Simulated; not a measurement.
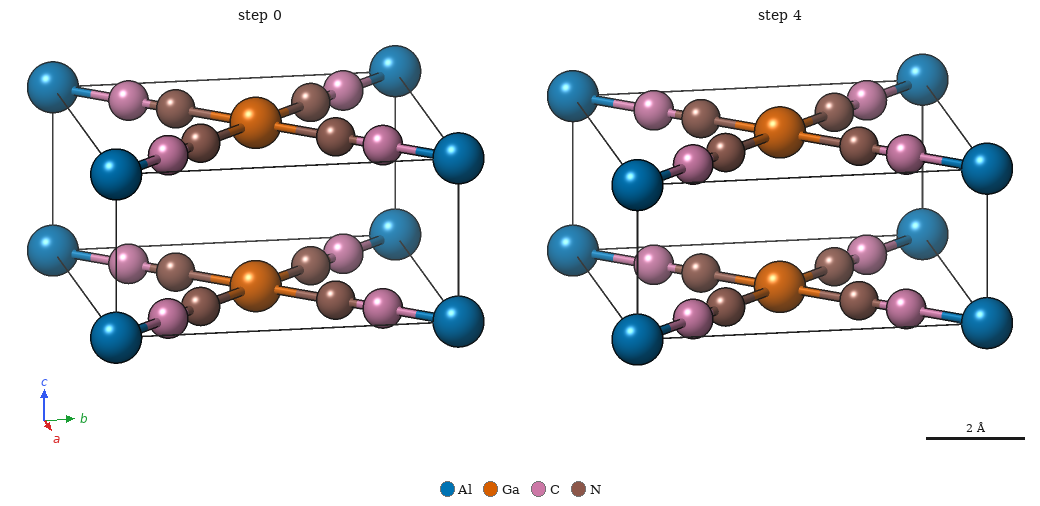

The structure of solid AlGaC4N4 (a generated structure, set up in P4/mmm) (coarse preliminary run) before (left) and after (right) a relaxation, at one scale.

The picture is a ball-and-stick view of the cell of the calculation, seen slightly off an axis.

Computed with an electronic-structure code, DFT PBE, scalar-relativistic, plane waves, PAW.

Input
```yaml
crystal:
  lattice:
    - [7.11349422, 0.0, 0.0]
    - [0.0, 7.11349422, 0.0]
    - [0.0, 0.0, 3.45025849]
  atoms:
    - { symbol: Al, position: [0.0, 0.0, 0.0] }
    - { symbol: Ga, position: [0.5, 0.5, 0.0] }
    - { symbol: C, position: [0.18638171, 0.81361829, 0.0] }
    - { symbol: C, position: [0.81361829, 0.18638171, 0.0] }
    - { symbol: C, position: [0.18638171, 0.18638171, 0.0] }
    - { symbol: C, position: [0.81361829, 0.81361829, 0.0] }
    - { symbol: "N", position: [0.3026839, 0.6973161, 0.0] }
    - { symbol: "N", position: [0.6973161, 0.3026839, 0.0] }
    - { symbol: "N", position: [0.3026839, 0.3026839, 0.0] }
    - { symbol: "N", position: [0.6973161, 0.6973161, 0.0] }
basis:
  ecutwfc: 420
kpoints:
  mp_grid: { grid: [4, 4, 6] }
hamiltonian:
  xc: pbe
scf:
  occupations: { method: gaussian, width: 0.1 }
  lower_state_search: "off"
output:
  forces: true
  stress: true
  eigenvalues: true
relax:
  adjacent_minimum: "off"
  f_tol: 0.04
  max_steps: 70
  cell: { stress_tol: 0.4 }
```

Run as
```bash
dft run input.yaml --threads 1 --pin off --max-ram 2560MiB --backend cpu --events-out ev --progress --plain --runs-dir out
```

> Describe what moved and what it gained.

The largest moves relative to the cell, 0.092 Å, are those of C3, C4, C5 and C6. C5 goes along [1 1 0]. By element the largest moves are C 0.092 Å, N 0.067 Å. Ga and Al stay in place. The volume changes by −1.4 %, with a = b 7.113 → 7.264 Å (+2.1 %), c 3.450 → 3.263 Å (−5.4 %). Near-neighbour distances that change, for instance: Al1–C3 1.875 → 2.007 Å, Ga2–N10 1.985 → 1.960 Å. The space group stays P4/mmm (No. 123). Over 3 accepted moves (4 points after the start) the energy falls by 61.6 meV per atom. Largest force component: 1.4 eV/Å at the start, 0.014 eV/Å at the end. Pressure: 4.06 GPa at the start and 0.10 GPa at the end. The SCF was repeated once at an unchanged geometry on a basis and grid sized afresh for the cell, which shifted the energy by 0.1 meV per atom at most. Cost: 40 s on 1 thread of Intel(R) Xeon(R) Platinum 8375C CPU @ 2.90GHz (Ice Lake) (shared host), peak memory 0.54 GiB.

Limits of the set-up: layers or molecules are held without a dispersion correction, so their spacing is unreliable.
